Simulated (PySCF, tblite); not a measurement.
# C₄H₁₁ClGeSi: geometry, infrared bands and NMR shifts

Wanted: the infrared bands and NMR shifts of C₄H₁₁ClGeSi (`C=CC[SiH2][CH2][GeH2][Cl]`), by calculation.

Computed with tblite 0.8.0 and PySCF 2.14.0, with density-fitted response routines of our own, on a single molecule in the gas phase. Atoms count from 0, in the outputs and in this text.

**1. The starting structure**

18 atoms, charge 0, multiplicity 1; geometry from: force field or distance geometry start.

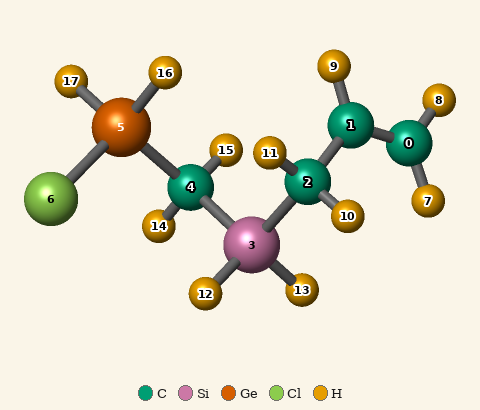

As it starts; carbon teal, silicon pink, germanium orange, chlorine green, hydrogen amber, atoms numbered.

**2. Geometry optimisation with GFN2-xTB**

The job: settings as JSON, then the geometry in Å.

```
{"job": {"kind": "relax", "xc": "GFN2-xTB", "basis": "xTB"}, "charge": 0, "multiplicity": 1}
C     -2.768900    -0.069600     0.374500
C     -1.617900    -0.068300     1.021500
C     -0.612400     1.042400     0.897200
Si     0.208400     1.019700    -0.796800
C      0.940100    -0.675600    -1.129000
Ge     2.285200    -1.116300     0.193000
Cl     3.879300     0.359400     0.155500
H     -3.031200     0.753000    -0.289000
H     -3.474100    -0.887100     0.508400
H     -1.394200    -0.894600     1.711200
H     -1.127300     2.023400     1.039500
H      0.158900     0.934600     1.673100
H      1.264300     2.031100    -0.818500
H     -0.783800     1.318700    -1.826500
H      1.405700    -0.659300    -2.140100
H      0.133900    -1.435900    -1.099100
H      1.645600    -1.152100     1.607100
H      2.879600    -2.517200    -0.126800
```

The run is started by

```
$ OMP_NUM_THREADS=1 python probes_run.py task.json out
```

This one command runs all jobs of the session in turn.

Log:

```text
step      E/eV     max force
  0    -608.81309    0.972
  1    -608.87915    0.682
  2    -608.91339    0.571
  3    -608.93179    0.475
  4    -608.94694    0.340
  5    -608.95491    0.212
  6    -608.95979    0.251
  7    -608.96390    0.195
  8    -608.96693    0.138
  9    -608.96993    0.141
 10    -608.97243    0.134
 11    -608.97420    0.143
 12    -608.97552    0.105
 13    -608.97678    0.122
 14    -608.97794    0.109
 15    -608.97880    0.069
 16    -608.97940    0.052
 17    -608.98001    0.074
 18    -608.98092    0.098
 19    -608.98215    0.099
 20    -608.98348    0.084
 21    -608.98469    0.073
 22    -608.98591    0.134
 23    -608.98730    0.146
 24    -608.98872    0.091
 25    -608.98991    0.089
 26    -608.99095    0.091
 27    -608.99210    0.145
 28    -608.99342    0.144
 29    -608.99462    0.094
 30    -608.99546    0.068
 31    -608.99616    0.075
 32    -608.99706    0.120
 33    -608.99826    0.121
 34    -608.99948    0.088
 35    -609.00045    0.081
 36    -609.00127    0.066
 37    -609.00213    0.075
 38    -609.00307    0.078
 39    -609.00401    0.074
 40    -609.00481    0.067
 41    -609.00551    0.066
 42    -609.00618    0.080
 43    -609.00690    0.070
 44    -609.00787    0.073
 45    -609.00866    0.083
 46    -609.00967    0.079
 47    -609.01055    0.089
 48    -609.01141    0.073
 49    -609.01232    0.093
 50    -609.01327    0.089
 51    -609.01416    0.086
 52    -609.01497    0.075
 53    -609.01569    0.058
 54    -609.01628    0.060
 55    -609.01691    0.068
 56    -609.01758    0.064
 57    -609.01832    0.075
 58    -609.01924    0.095
 59    -609.02026    0.084
 60    -609.02115    0.072
 61    -609.02183    0.070
 62    -609.02239    0.075
 63    -609.02291    0.062
 64    -609.02334    0.056
 65    -609.02360    0.053
 66    -609.02380    0.058
 67    -609.02406    0.045
 68    -609.02455    0.044
 69    -609.02486    0.044
 70    -609.02514    0.031
 71    -609.02527    0.028
 72    -609.02539    0.025
 73    -609.02552    0.029
 74    -609.02568    0.032
 75    -609.02581    0.025
 76    -609.02589    0.020
 77    -609.02596    0.018
 78    -609.02604    0.024
 79    -609.02613    0.029
 80    -609.02623    0.021
 81    -609.02630    0.020
 82    -609.02637    0.021
 83    -609.02646    0.030
 84    -609.02661    0.037
 85    -609.02678    0.030
 86    -609.02691    0.024
 87    -609.02699    0.020
 88    -609.02706    0.021
 89    -609.02715    0.026
 90    -609.02727    0.022
 91    -609.02739    0.023
 92    -609.02749    0.034
 93    -609.02760    0.043
 94    -609.02774    0.048
 95    -609.02788    0.029
 96    -609.02800    0.034
 97    -609.02810    0.035
 98    -609.02822    0.050
 99    -609.02842    0.066
100    -609.02869    0.057
101    -609.02890    0.033
102    -609.02901    0.021
103    -609.02906    0.019
104    -609.02913    0.019
105    -609.02922    0.028
106    -609.02931    0.024
107    -609.02936    0.011
108    -609.02937    0.011
109    -609.02938    0.009
```

Hardware: 1 thread of AMD EPYC 9R45, shared host.

Along the way: (not every step is listed)

```csv
step,energy from step 0 (eV),largest force (eV/Å)
0,0.0000,0.9719
1,-0.0661,0.6818
2,-0.1003,0.5708
3,-0.1187,0.4753
4,-0.1339,0.3405
5,-0.1418,0.2115
6,-0.1467,0.2513
7,-0.1508,0.1952
8,-0.1538,0.1384
17,-0.1669,0.0739
26,-0.1779,0.0915
35,-0.1874,0.0809
44,-0.1948,0.0734
53,-0.2026,0.0581
62,-0.2093,0.0752
71,-0.2122,0.0278
80,-0.2131,0.0215
89,-0.2141,0.0260
98,-0.2151,0.0503
104,-0.2160,0.0191
105,-0.2161,0.0284
106,-0.2162,0.0243
107,-0.2163,0.0110
108,-0.2163,0.0114
109,-0.2163,0.0095
```

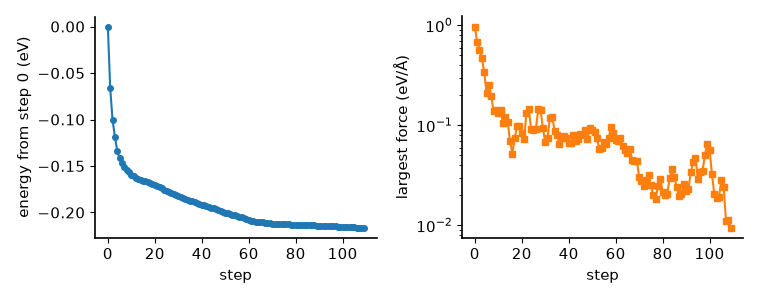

Energy and largest force along the relaxation.

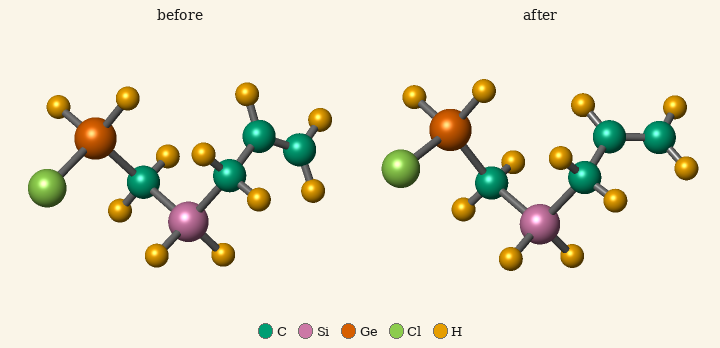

The geometry before (left) and after (right).

Distances of close pairs at the start and the end, largest changes first:

```
   bond  before (Å)  after (Å)  change (Å)
Ge5–Cl6       2.173      2.102      -0.070
 C4–Ge5       1.937      1.975      +0.038
Ge5–H16       1.552      1.514      -0.038
Ge5–H17       1.555      1.521      -0.034
 C2–Si3       1.883      1.912      +0.030
 Si3–C4       1.876      1.904      +0.028
 C2–H10       1.117      1.090      -0.027
 C4–H14       1.113      1.090      -0.023
```

The final coordinates are the input of the step that follows.

**3. Vibrational analysis with GFN2-xTB**

The job: settings as JSON, then the geometry in Å.

```
{"job": {"kind": "ir", "xc": "GFN2-xTB", "basis": "xTB"}, "charge": 0, "multiplicity": 1}
C     -2.888559    -0.057839     0.711838
C     -1.575740    -0.088767     0.855097
C     -0.676422     1.089954     0.738648
Si     0.242964     1.089434    -0.937988
C      1.073478    -0.604942    -1.193655
Ge     2.232657    -1.194638     0.292945
Cl     3.859020     0.122525     0.492933
H     -3.413906     0.863696     0.520656
H     -3.493555    -0.945360     0.786430
H     -1.075673    -1.032296     1.046371
H     -1.248610     2.011835     0.837636
H      0.063268     1.067370     1.542134
H      1.249121     2.157151    -0.937660
H     -0.714791     1.288618    -2.034416
H      1.681830    -0.570992    -2.097269
H      0.312660    -1.367099    -1.353582
H      1.545689    -1.246342     1.641680
H      2.817810    -2.575989     0.043222
```

Log:

```text
mode    cm-1     km/mol
  1      18.9      0.72
  2      50.7      0.66
  3      60.2      0.27
  4      93.3      0.35
  5     100.1      0.29
  6     168.6      3.13
  7     180.8      0.15
  8     262.5      1.59
  9     371.9     41.51
 10     406.8     11.90
 11     417.2     32.47
 12     443.4     20.25
 13     528.4     31.49
 14     572.5      4.44
 15     599.1     13.38
 16     617.2     21.99
 17     626.7     98.04
 18     695.6    230.46
 19     708.2    280.32
 20     735.6    123.99
 21     763.1    213.24
 22     788.2     77.06
 23     807.6    307.15
 24     839.0    164.61
 25     883.1     11.79
 26     954.9     20.60
 27     996.1      6.57
 28    1021.2      9.41
 29    1051.6     16.55
 30    1101.7     77.25
 31    1180.3     42.40
 32    1205.9     14.48
 33    1297.9      4.78
 34    1412.0      9.64
 35    1427.9      0.72
 36    1459.0      4.82
 37    1709.9     32.33
 38    1827.7    280.27
 39    1896.9    457.79
 40    2216.3    415.84
 41    2232.8    232.44
 42    2953.9     49.35
 43    2969.3     32.98
 44    2982.7     14.58
 45    2996.6     17.92
 46    3020.3     67.27
 47    3097.8     25.69
 48    3123.4     49.07
```

The strongest bands and the atoms that carry them (share of the mass-weighted mode):

```csv
cm⁻¹,km/mol,atoms
696,230.5,"H13 28 %, H17 21 %, H12 13 %, H16 11 %"
708,280.3,"C4 20 %, H16 19 %, H14 14 %"
763,213.2,"H13 41 %, H12 29 %"
808,307.1,"C2 18 %, H10 17 %, Si3 17 %, H11 11 %"
1828,280.3,"H17 78 %, H16 21 %"
1897,457.8,"H16 78 %, H17 21 %"
2216,415.8,H13 94 %
2233,232.4,H12 94 %
```

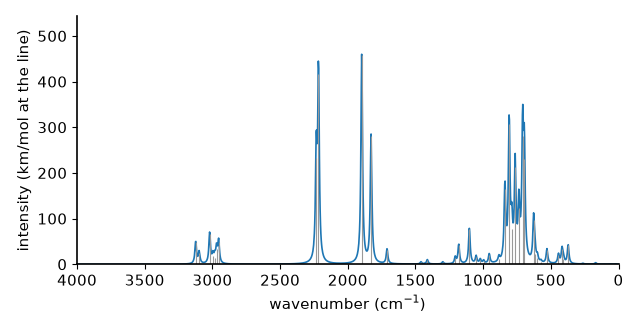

The infrared spectrum from these modes, unscaled. Lines are broadened to a width of 14 cm⁻¹ (Lorentzian).

**4. Shielding tensors: PBE0/pcSseg-1**

The job, as its differences from that of step 3:

```diff
@@ -1,2 +1,2 @@
-{"job": {"kind": "ir", "xc": "GFN2-xTB", "basis": "xTB"}, "charge": 0, "multiplicity": 1}
+{"job": {"kind": "nmr", "xc": "PBE0", "basis": "pcSseg-1"}, "charge": 0, "multiplicity": 1}
 C     -2.888559    -0.057839     0.711838
```

Level: GIAO PBE0/pcSseg-1 NMR shielding, non-relativistic, gas phase.

Log:

```text
coarse grid: 68056 points
cycle   1  E = -2984.6596087988  dE = -1.902e-01  |g| = 9.848e-01  |ddm| = 3.844e+00
cycle   2  E = -2984.6163605098  dE =  4.325e-02  |g| = 1.061e+00  |ddm| = 1.249e+00
cycle   3  E = -2984.7637096418  dE = -1.473e-01  |g| = 8.272e-02  |ddm| = 7.741e-01
cycle   4  E = -2984.7647992400  dE = -1.090e-03  |g| = 2.794e-02  |ddm| = 9.668e-02
cycle   5  E = -2984.7650103130  dE = -2.111e-04  |g| = 5.811e-03  |ddm| = 3.166e-02
cycle   6  E = -2984.7650182020  dE = -7.889e-06  |g| = 2.009e-03  |ddm| = 6.913e-03
final grid: 140640 points
cycle   7  E = -2984.7649843188  dE =  9.615e-07  |g| = 2.909e-03  |ddm| = 5.034e-03
cycle   8  E = -2984.7649808493  dE =  3.470e-06  |g| = 4.707e-03  |ddm| = 6.220e-03
cycle   9  E = -2984.7649865046  dE = -5.655e-06  |g| = 3.723e-04  |ddm| = 3.786e-03
cycle  10  E = -2984.7649865423  dE = -3.775e-08  |g| = 6.833e-05  |ddm| = 4.015e-04
cycle  11  E = -2984.7649865431  dE = -7.744e-10  |g| = 5.191e-06  |ddm| = 5.511e-05
converged SCF energy = -2984.7649865431

GIAO shielding tensors (ppm)
atom      isotropic    diamagn.    paramagn.     s11        s22        s33       span
  0 C       66.722     252.725    -186.004    -45.346     88.097    157.414    202.760
  1 C       44.532     258.108    -213.576    -80.870     51.430    163.034    243.904
  2 C      165.596     253.743     -88.147    151.135    158.133    187.519     36.384
  3 Si     388.654     880.783    -492.129    351.891    389.140    424.932     73.041
  4 C      188.368     256.905     -68.537    173.839    188.459    202.807     28.968
  5 Ge    1357.238    2755.770   -1398.533   1208.536   1348.933   1514.244    305.708
  6 Cl    1041.466    1148.355    -106.889   1000.949   1030.641   1092.809     91.860
  7 H       26.345      30.786      -4.441     22.698     25.350     30.987      8.289
  8 H       26.490      29.825      -3.335     23.085     25.277     31.107      8.022
  9 H       25.654      34.455      -8.800     22.365     23.719     30.880      8.515
 10 H       29.863      31.757      -1.894     25.608     28.297     35.684     10.075
 11 H       29.724      32.415      -2.691     25.964     29.239     33.970      8.006
 12 H       27.112      29.854      -2.741     23.107     26.364     31.866      8.758
 13 H       27.455      30.002      -2.547     23.326     25.614     33.425     10.099
 14 H       31.214      29.855       1.358     25.689     28.778     39.174     13.485
 15 H       31.428      33.268      -1.839     26.249     28.378     39.657     13.408
 16 H       26.299      29.562      -3.263     19.958     22.090     36.848     16.890
 17 H       26.193      27.555      -1.362     18.629     21.534     38.417     19.788
```

Wall time 20 s (1 thread of AMD EPYC 9R45, shared host); peak memory 1 GiB.

Shifts follow as δ = σ(reference) − σ, with reference shieldings (ppm) from runs at the same level and on the same kind of geometry: ¹H TMS 31.72, ¹³C TMS 186.9, ²⁹Si TMS 349.2, ⁷³Ge GeMe4 1331, ³⁵Cl HCl 950. The references are single molecules in the gas phase. Atoms listed in one row are averaged.

```
   atoms                                  environment  σ (ppm)  δ (ppm)
      C1                                    alkene CH     44.5    142.4
      C0                         terminal =CH2 carbon     66.7    120.2
      C2                 allylic sp3 CH2 bonded to Si    165.6     21.3
      C4                  sp3 CH2 bonded to Ge and Si    188.4     -1.4
      H9                     hydrogen on an alkene CH    25.65     6.06
H16, H17      hydrogen on a germanium bonded to C, Cl    26.25     5.47
      H7           hydrogen on a terminal =CH2 carbon    26.35     5.37
      H8           hydrogen on a terminal =CH2 carbon    26.49     5.23
H12, H13          hydrogen on a silicon bonded to 2 C    27.28     4.43
H10, H11  hydrogen on an allylic sp3 CH2 bonded to Si    29.79     1.92
H14, H15   hydrogen on an sp3 CH2 bonded to Ge and Si    31.32     0.40
     Si3                   silicon bonded to 2 C, 2 H    388.7    -39.5
     Ge5               germanium bonded to C, Cl, 2 H     1357      -26
     Cl6                        chlorine bonded to Ge     1041      -92
```

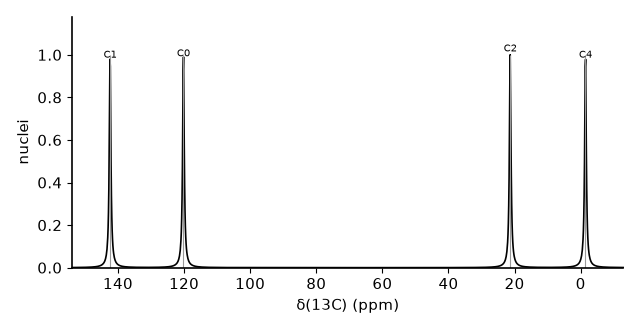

¹³C lines at the computed shifts, without couplings. Lines are broadened to a width of 0.58 ppm (Lorentzian).

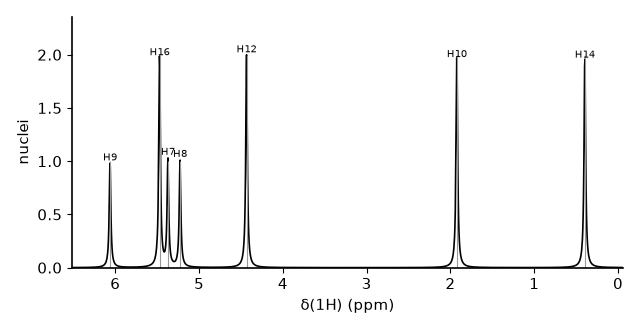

¹H lines at the computed shifts, without couplings. Lines are broadened to a width of 0.02 ppm (Lorentzian).

The run also stored atomic charges by several schemes (e):

```
atoms  Mulliken    IAO  Hirshfeld  ESP fit
   C0     -0.14  -0.34      -0.11    -0.53
   C1     -0.27  -0.12      -0.04    -0.02
   C2     -0.49  -0.54      -0.16    -0.39
  Si3      0.70   0.77       0.34     0.48
   C4     -0.80  -0.79      -0.24    -0.45
  Ge5      0.44   0.69       0.36     0.31
  Cl6     -0.34  -0.32      -0.16    -0.21
```

IAO charges:

C0 -0.34; C1 -0.12; C2 -0.54; Si3 0.77; C4 -0.79; Ge5 0.69; Cl6 -0.32; H7 0.14; H8 0.15; H9 0.13; H10 0.15; H11 0.16; H12 -0.12; H13 -0.12; H14 0.17; H15 0.17; H16 -0.10; H17 -0.09

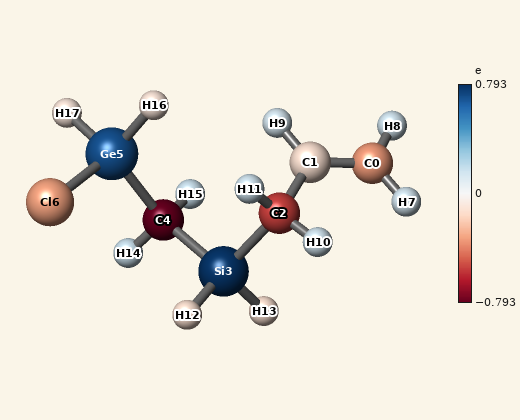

IAO charges, as colours on the atoms.

Mayer bond orders: C0–C1 1.98, C1–C2 1.04, C2–Si3 0.88, Si3–C4 0.87, C4–Ge5 0.98, Ge5–Cl6 0.95.

**5. Outcome**

| quantity | value |
| --- | --- |
| strongest single infrared mode (GFN2-xTB) | 1897 cm⁻¹, 458 km/mol |
| zero-point energy (GFN2-xTB) | 79.9 kcal/mol |
| ¹³C shifts against TMS (PBE0/pcSseg-1) | 142.4, 120.2, 21.3, -1.4 ppm |
| ¹H shifts against TMS (PBE0/pcSseg-1, means over atoms taken as alike) | 6.06, 5.47, 5.37, 5.23, 4.43, 1.92, 0.40 ppm |
| ²⁹Si shifts against TMS (PBE0/pcSseg-1) | -39.5 ppm |
| ⁷³Ge shifts against GeMe4 (PBE0/pcSseg-1) | -26 ppm |
| ³⁵Cl shifts against HCl (PBE0/pcSseg-1) | -92 ppm |

In words: Relaxing lowered the energy by 0.216 eV in 109 steps; the close pair that moved most is Ge5–Cl6, from 2.173 to 2.102 Å. All 48 modes are real, so the xTB geometry is a minimum. The strongest single mode, at 1897 cm⁻¹, moves mainly H16. Unscaled tight-binding wavenumbers are off by several per cent, some by more. Its intensities can rank the bands wrongly. The most deshielded carbon is C1 (alkene CH), at 142.4 ppm: as expected for a trigonal carbon in a double bond. H9 (hydrogen on an alkene CH) lies farthest downfield among hydrogen, at 6.06 ppm; olefinic region. At PBE0/pcSseg-1: The largest span, 306 ppm, is at Ge5, where the paramagnetic term is -1399 ppm. Spin-orbit coupling is left out, which matters for shieldings and couplings at and beside the heavy atoms.
